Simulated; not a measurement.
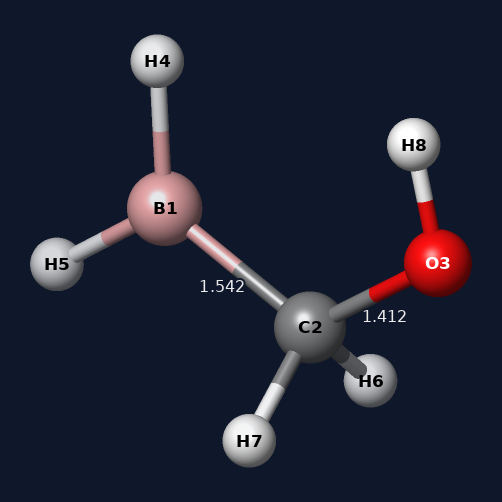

Bond lengths are marked in Å; every bond is drawn as one stick. The computed structure is the end point of a PBE0-D4/def2-TZVP optimisation. No frequency run is at hand to confirm it as a minimum.

Assign a bond order to each marked bond.

B1–C2 single; C2–O3 single.

Write the SMILES.

BCO

Run time: the PBE0-D4/def2-TZVP relaxation behind this (8 atoms in its input) took 20 s on 2 threads of Intel Xeon 6975P-C. The host was shared, and the program was a development build.
